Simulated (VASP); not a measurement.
ELF calculation, with input and output: GeW

GeW (Fm-3m, 2 atoms in the cell), computed with Kohn-Sham DFT of a periodic cell, LDA, VASP PAW LDA potentials, recommended, no spin polarisation (VASP 6.6.1).

The structure was built on a prototype by a generator; it need not be a known phase.

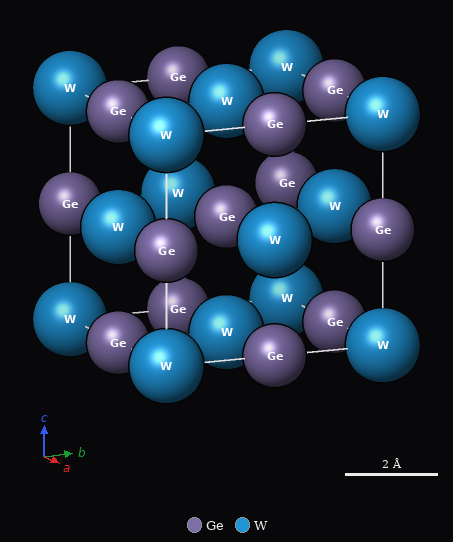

Figure 1. The input geometry (spheres-only view of the cell 4 times as large as that of the calculation, set on its symmetry axes, seen slightly off an axis).

## Summary

| quantity | value |
| --- | --- |
| outcome | converged |
| space group (tolerance 0.01 Å) | Fm-3m (225) |
| electrons treated | 28 |
| free energy | −17.6446 eV |
| Fermi energy of the self-consistent step | 8.809 eV |
| gap on the k-point mesh | none (metallic) |
| pressure | −8.76 GPa |
| largest force (length of the vector) | under 0.001 eV/Å |
| hardware | 1 thread of AMD EPYC (Zen 5), 450 GiB of memory available, shared host |
| wall time | 12 s |
| peak memory | 0.12 GiB |

## Remarks

Spin–orbit coupling is left out, which matters for W. The cell is under a tension of 8.8 GPa at this level, so it is not at its equilibrium volume.

## INCAR
```
SYSTEM = GeW
PREC = Accurate
ENCUT = 520
EDIFF = 1E-6
ISMEAR = 0
SIGMA = 0.02
LREAL = .FALSE.
LASPH = .TRUE.
NELM = 100
ALGO = Normal
ISIF = 2
LWAVE = .FALSE.
LCHARG = .TRUE.
GGA = CA
LELF = .TRUE.
```

## KPOINTS
```
regular mesh
0
G
  9 9 9
  0 0 0
```

## POSCAR
```
GeW
1.0
    0.0000000000      2.5776100000      2.5776100000
    2.5776100000      0.0000000000      2.5776100000
    2.5776100000      2.5776100000      0.0000000000
Ge W
1 1
Direct
    0.5000000000      0.5000000000      0.5000000000
    0.0000000000      0.0000000000      0.0000000000
```

Launch command:
```bash
cat potpaw_LDA.64/Ge_d/POTCAR potpaw_LDA.64/W_sv/POTCAR > POTCAR
mpirun -np 1 vasp_std > vasp.out
```

## OSZICAR
```
N       E                     dE             d eps       ncg     rms          rms(c)
DAV:   1     0.200664796072E+03    0.20066E+03   -0.15143E+04  1328   0.348E+03
DAV:   2    -0.205416445527E+01   -0.20272E+03   -0.19928E+03  1292   0.563E+02
DAV:   3    -0.182513975566E+02   -0.16197E+02   -0.15782E+02  1446   0.127E+02
DAV:   4    -0.187237537871E+02   -0.47236E+00   -0.46555E+00  1470   0.203E+01
DAV:   5    -0.187326177496E+02   -0.88640E-02   -0.88279E-02  1490   0.288E+00    0.171E+01
DAV:   6    -0.176930980568E+02    0.10395E+01   -0.41093E+00  1538   0.146E+01    0.416E+00
DAV:   7    -0.176574458564E+02    0.35652E-01   -0.86721E-02  1518   0.446E+00    0.231E+00
DAV:   8    -0.176453471077E+02    0.12099E-01   -0.24440E-02  1654   0.219E+00    0.186E-01
DAV:   9    -0.176446791514E+02    0.66796E-03   -0.35370E-03  1362   0.108E+00    0.116E-01
DAV:  10    -0.176446480412E+02    0.31110E-04   -0.13315E-04  1608   0.135E-01    0.445E-02
DAV:  11    -0.176446441823E+02    0.38589E-05   -0.15941E-05  1400   0.414E-02    0.149E-02
DAV:  12    -0.176446434702E+02    0.71212E-06   -0.30891E-06  1160   0.227E-02
   1 F= -.17644643E+02 E0= -.17644253E+02  d E =-.781810E-03
```

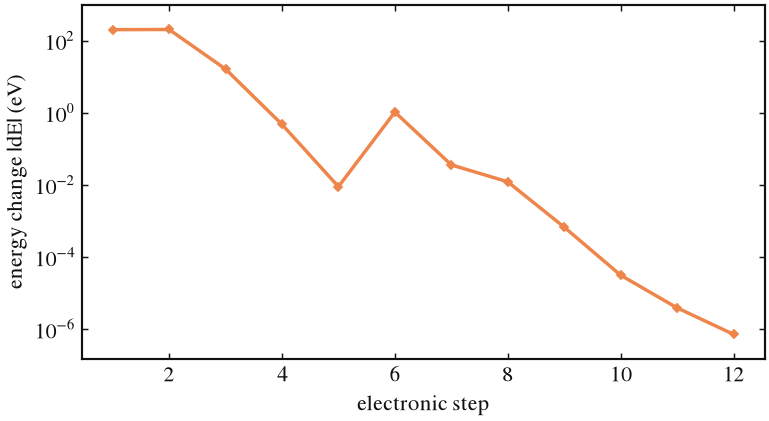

Figure 2. Convergence of the self-consistent field: energy change |dE| against the electronic step. It takes 12 electronic steps. The density is held fixed in the first few steps, and dE rises again when its update begins.

## Parts of OUTCAR
```
SYSTEM = GeW
   PREC = Accurate
   ENCUT = 520
   EDIFF = 1E-6
   ISMEAR = 0
   LREAL = .FALSE.
   LASPH = .TRUE.
   NELM = 100
   ISIF = 2
   GGA = CA

 ion  position               nearest neighbor table
   1  0.500  0.500  0.500-   2 2.58   2 2.58   2 2.58   2 2.58   2 2.58   2 2.58
   2  0.000  0.000  0.000-   1 2.58   1 2.58   1 2.58   1 2.58   1 2.58   1 2.58

  LATTYP: Found a face centered cubic cell.
 ALAT       =     5.1552200000

  Lattice vectors:

 A1 = (   0.0000000000,   2.5776100000,   2.5776100000)
 A2 = (   2.5776100000,   0.0000000000,   2.5776100000)
 A3 = (   2.5776100000,   2.5776100000,   0.0000000000)

Analysis of symmetry for initial positions (statically):
=====================================================================
 Subroutine PRICEL returns:
 Original cell was already a primitive cell.

 Routine SETGRP: Setting up the symmetry group for a
 face centered cubic supercell.

 Subroutine GETGRP returns: Found 48 space group operations
 (whereof 48 operations were pure point group operations)
 out of a pool of 48 trial point group operations.

The static configuration has the point symmetry O_h .

Analysis of symmetry for dynamics (positions and initial velocities):
=====================================================================
 Subroutine PRICEL returns:
 Original cell was already a primitive cell.

 Routine SETGRP: Setting up the symmetry group for a
 face centered cubic supercell.

 Subroutine GETGRP returns: Found 48 space group operations
 (whereof 48 operations were pure point group operations)
 out of a pool of 48 trial point group operations.

The dynamic configuration has the point symmetry O_h .

 Subroutine INISYM returns: Found 48 space group operations
 (whereof 48 operations are pure point group operations),
 and found     1 'primitive' translations

----------------------------------------------------------------------------------------

                                     Primitive cell

  volume of cell :      34.2517

  direct lattice vectors                    reciprocal lattice vectors
     0.000000000  2.577610000  2.577610000    -0.193978143  0.193978143  0.193978143
     2.577610000  0.000000000  2.577610000     0.193978143 -0.193978143  0.193978143
     2.577610000  2.577610000  0.000000000     0.193978143  0.193978143 -0.193978143

  length of vectors
     3.645291021  3.645291021  3.645291021     0.335979998  0.335979998  0.335979998

  position of ions in fractional coordinates (direct lattice)
     0.500000000  0.500000000  0.500000000
     0.000000000  0.000000000  0.000000000

  ion indices of the primitive-cell ions
   primitive index   ion index
                 1           1
                 2           2

----------------------------------------------------------------------------------------

 KPOINTS: regular mesh

Automatic generation of k-mesh.
 Grid dimensions read from file:
 generate k-points for:    9    9    9

 Generating k-lattice:

  Cartesian coordinates                     Fractional coordinates (reciprocal lattice)
    -0.021553127  0.021553127  0.021553127     0.111111111  0.000000000  0.000000000
     0.021553127 -0.021553127  0.021553127     0.000000000  0.111111111  0.000000000
     0.021553127  0.021553127 -0.021553127     0.000000000  0.000000000  0.111111111

  Length of vectors
     0.037331111  0.037331111  0.037331111

  Shift w.r.t. Gamma in fractional coordinates (k-lattice)
     0.000000000  0.000000000  0.000000000

 Subroutine IBZKPT returns following result:
 ===========================================

 Found     35 irreducible k-points:

 Following reciprocal coordinates:
            Coordinates               Weight
  0.000000  0.000000  0.000000      1.000000
  0.111111  0.000000  0.000000      8.000000
  0.222222  0.000000  0.000000      8.000000
  0.333333  0.000000  0.000000      8.000000
  0.444444  0.000000  0.000000      8.000000
  0.111111  0.111111  0.000000      6.000000
  0.222222  0.111111  0.000000     24.000000
  0.333333  0.111111  0.000000     24.000000
  0.444444  0.111111  0.000000     24.000000
 -0.444444  0.111111  0.000000     24.000000
 -0.333333  0.111111  0.000000     24.000000
 -0.222222  0.111111  0.000000     24.000000
 -0.111111  0.111111  0.000000     12.000000
  0.222222  0.222222  0.000000      6.000000
  0.333333  0.222222  0.000000     24.000000
  0.444444  0.222222  0.000000     24.000000
 -0.444444  0.222222  0.000000     24.000000
 -0.333333  0.222222  0.000000     24.000000
 -0.222222  0.222222  0.000000     12.000000
  0.333333  0.333333  0.000000      6.000000
  0.444444  0.333333  0.000000     24.000000
 -0.444444  0.333333  0.000000     24.000000
 -0.333333  0.333333  0.000000     12.000000
  0.444444  0.444444  0.000000      6.000000
 [... further k-points ...]
   k-points           NKPTS =     35   k-points in BZ     NKDIM =     35   number of bands    NBANDS=     18
   number of dos      NEDOS =    301   number of ions     NIONS =      2
   total plane-waves  NPLWV =  21952
   dimension x,y,z NGX =    28 NGY =   28 NGZ =   28
   dimension x,y,z NGXF=    56 NGYF=   56 NGZF=   56
   ions per type =               1   1
   NGX,Y,Z   is equivalent  to a cutoff of  12.77, 12.77, 12.77 a.u.
   NGXF,Y,Z  is equivalent  to a cutoff of  25.54, 25.54, 25.54 a.u.
 SYSTEM =  GeW
   PREC   = accura    normal or accurate (medium, high low for compatibility)
   ISTART =      0    job   : 0-new  1-cont  2-samecut
   ICHARG =      2    charge: 1-file 2-atom 10-const
   ISPIN  =      1    spin polarized calculation?
   LNONCOLLINEAR =      F non collinear calculations
   LSORBIT =      F    spin-orbit coupling
   LASPH  =      T    aspherical Exc in radial PAW
   ENCUT  =  520.0 eV  38.22 Ry    6.18 a.u.   6.78  6.78  6.78*2*pi/ulx,y,z
   NELM   =    100;   NELMIN=  2; NELMDL= -5     # of ELM steps
   EDIFF  = 0.1E-05   stopping-criterion for ELM
   LREAL  =      F    real-space projection
   EDIFFG = 0.1E-04   stopping-criterion for IOM
   NSW    =      0    number of steps for IOM
   IBRION =     -1    ionic relax: 0-MD 1-quasi-New 2-CG
   NFREE  =      0    steps in history (QN), initial steepest desc. (CG)
   ISIF   =      2    stress and relaxation
   ISYM   =      2    0-nonsym 1-usesym 2-fastsym
   POTIM  = 0.5000    time-step for ionic-motion
   TEBEG  =    0.0;   TEEND  =   0.0 temperature during run
   PSTRESS=    0.0 pullay stress
   NELECT =      28.0000    total number of electrons
   NUPDOWN=      -1.0000    fix difference up-down
   EMIN   =  10.00;   EMAX   =-10.00  energy-range for DOS
   EFERMI =   0.00;   METHOD = LEGACY
   ISMEAR =     0;   SIGMA  =   0.02  broadening in eV -4-tet -1-fermi 0-gaus
   EFERMI_NEDOS =   21; number of points for ismear=-14 and -15
   IALGO  =     38    algorithm
   IMIX   =      4    mixing-type and parameters
     AMIX     =   0.40;   BMIX     =  1.00
     AMIX_MAG =   1.60;   BMIX_MAG =  1.00
  volume/ion in A,a.u.               =      17.13       115.57
  Fermi-wavevector in a.u.,A,eV,Ry     =   1.530736  2.892672 31.880529  2.343153
  Thomas-Fermi vector in A             =   2.638178
   LORBIT       =      0    0 simple, 1 ext, 2 COOP (PROOUT), +10 PAW based schemes
   GGA     = CA    functional components
   LHFCALC =     F    Hartree Fock is set to
   AEXX    =    0.0000 exact exchange contribution
   IVDW    =     0    specifies the selected vdW correction
   LEPSILON=     F    determine dielectric tensor
   LRPA    =     F    only Hartree local field effects (RPA)
 non-spin polarized calculation
 Gauss-broadening in eV      SIGMA  =   0.02
  energy-cutoff  :      520.00
  volume of cell :       34.25
 maximum number of plane-waves:       944
   NGX = 13   NGY = 13   NGZ = 13

 number of electron      27.9999991 magnetization

 Free energy of the ion-electron system (eV)
  ---------------------------------------------------
  ext. energy  EPLUGINS =         0.00000000
  ---------------------------------------------------
  free energy    TOTEN  =       -17.64464347 eV

  energy without entropy =      -17.64386166  energy(sigma->0) =      -17.64425257

 E-fermi :   8.8086     XC(G=0): -12.6606     alpha+bet :-15.2563

 val. band max:        8.7923706778   @ k =  -0.3333   0.3333   0.1111
 cond. band min:       8.8185942225   @ k =   0.3333   0.1111   0.0000
 fundamental gap:      0.0262235448
 Fermi energy:         8.8086274086

 k-point     1 :       0.0000    0.0000    0.0000
  band No.  band energies     occupation
      1     -65.2328      2.00000
      2     -29.6621      2.00000
      3     -29.6621      2.00000
      4     -29.6621      2.00000
      5     -15.6857      2.00000
      6     -15.6857      2.00000
      7     -15.6229      2.00000
      8     -15.6229      2.00000
      9     -15.6229      2.00000
     10      -3.4593      2.00000
     11       7.2193      2.00000
     12       7.2193      2.00000
     13       7.2193      2.00000
     14       7.9638      2.00000
     15       7.9638      2.00000
     16      11.2515      0.00000
     17      11.2515      0.00000
     18      11.2515      0.00000

 k-point     2 :       0.1111    0.0000    0.0000
  band No.  band energies     occupation
      1     -65.2324      2.00000
      2     -29.6744      2.00000
      3     -29.6644      2.00000
      4     -29.6644      2.00000
      5     -15.6812      2.00000
      6     -15.6812      2.00000
      7     -15.6218      2.00000
      8     -15.6210      2.00000
      9     -15.6210      2.00000
     10      -3.2183      2.00000
     11       6.7739      2.00000
     12       7.1069      2.00000
     13       7.1069      2.00000
     14       7.6618      2.00000
     15       7.6618      2.00000
     16      10.6659      0.00000
     17      12.1152      0.00000
     18      12.1152      0.00000

 k-point     3 :       0.2222    0.0000    0.0000
  band No.  band energies     occupation
      1     -65.2314      2.00000
      2     -29.7054      2.00000
      3     -29.6700      2.00000
      4     -29.6700      2.00000
      5     -15.6700      2.00000
      6     -15.6700      2.00000
      7     -15.6189      2.00000
      8     -15.6163      2.00000
      9     -15.6163      2.00000
     10      -2.5181      2.00000
     11       5.5172      2.00000
     12       6.2756      2.00000
     13       6.2756      2.00000
     14       8.0241      2.00000
     15       8.0241      2.00000
     16       9.9915      0.00000
     17      13.8431      0.00000
     18      13.8431      0.00000

 k-point     4 :       0.3333    0.0000    0.0000
  band No.  band energies     occupation
      1     -65.2303      2.00000
      2     -29.7404      2.00000
      3     -29.6764      2.00000
      4     -29.6764      2.00000
      5     -15.6573      2.00000
      6     -15.6573      2.00000
      7     -15.6156      2.00000
      8     -15.6107      2.00000
      9     -15.6107      2.00000
     10      -1.4331      2.00000
     11       3.8411      2.00000
     12       5.5441      2.00000
     13       5.5441      2.00000
     14       8.6787      2.00000
     15       8.6787      2.00000
     16       9.8336      0.00000
     17      15.0837      0.00000
     18      15.6199      0.00000

 k-point     5 :       0.4444    0.0000    0.0000
  band No.  band energies     occupation
      1     -65.2295      2.00000
      2     -29.7630      2.00000
      3     -29.6806      2.00000
      4     -29.6806      2.00000
      5     -15.6492      2.00000
      6     -15.6492      2.00000
      7     -15.6134      2.00000
      8     -15.6070      2.00000
      9     -15.6070      2.00000
     10      -0.1809      2.00000
     11       2.2497      2.00000
     12       5.1541      2.00000
     13       5.1541      2.00000
     14       9.2203      0.00000
     15       9.2203      0.00000
     16       9.9940      0.00000
     17      13.7128      0.00000
     18      16.5068      0.00000

 [... the levels of 18 k-points are left out ...]

 k-point    24 :       0.4444    0.4444    0.0000
  band No.  band energies     occupation
      1     -65.2286      2.00000
      2     -29.7519      2.00000
      3     -29.6989      2.00000
      4     -29.6989      2.00000
      5     -15.6786      2.00000
      6     -15.6744      2.00000
      7     -15.6333      2.00000
      8     -15.5974      2.00000
      9     -15.5974      2.00000
     10      -0.9224      2.00000
     11       4.5281      2.00000
     12       5.5224      2.00000
     13       8.2713      2.00000
     14       8.2713      2.00000
     15       8.8958      0.00000
     16      10.2175      0.00000
     17      10.2175      0.00000
     18      10.8036      0.00000

 [... further k-points ...]

------------------------ aborting loop because EDIFF is reached ----------------------------------------

  FORCE on cell =-STRESS in cart. coord.  units (eV):
  Direction    XX          YY          ZZ          XY          YZ          ZX
  --------------------------------------------------------------------------------------
  -------------------------------------------------------------------------------------
  Total       -1.8729216     -1.8729216     -1.8729216     -0.0000000     -0.0000000      0.0000000
  in kB      -87.6089656    -87.6089656    -87.6089656     -0.0000000     -0.0000000      0.0000000
  external PRESSURE =     -87.6089656 kB  Pullay stress =       0.0000000 kB

 VOLUME and BASIS-vectors are now :
 -----------------------------------------------------------------------------
  energy-cutoff  :      520.00
  volume of cell :       34.25
      direct lattice vectors                 reciprocal lattice vectors
     0.000000000  2.577610000  2.577610000    -0.193978143  0.193978143  0.193978143
     2.577610000  0.000000000  2.577610000     0.193978143 -0.193978143  0.193978143
     2.577610000  2.577610000  0.000000000     0.193978143  0.193978143 -0.193978143

 POSITION                                       TOTAL-FORCE (eV/Angst)
 -----------------------------------------------------------------------------------
      2.57761      2.57761      2.57761         0.000000      0.000000      0.000000
      0.00000      0.00000      0.00000        -0.000000     -0.000000     -0.000000
 -----------------------------------------------------------------------------------
    total drift:                                0.000000      0.000000      0.000000

  FREE ENERGIE OF THE ION-ELECTRON SYSTEM (eV)
  ---------------------------------------------------
  free  energy   TOTEN  =       -17.6446434702 eV

  energy  without entropy=      -17.6438616602  energy(sigma->0) =      -17.64425257
```

## CONTCAR
```
GeW
   1.00000000000000
     0.0000000000000000    2.5776100000000000    2.5776100000000000
     2.5776100000000000    0.0000000000000000    2.5776100000000000
     2.5776100000000000    2.5776100000000000    0.0000000000000000
  Ge              W
     1     1
Direct
     0.5000000000000000    0.5000000000000000    0.5000000000000000
     0.0000000000000000    0.0000000000000000    0.0000000000000000

  0.00000000E+00  0.00000000E+00  0.00000000E+00
  0.00000000E+00  0.00000000E+00  0.00000000E+00
```
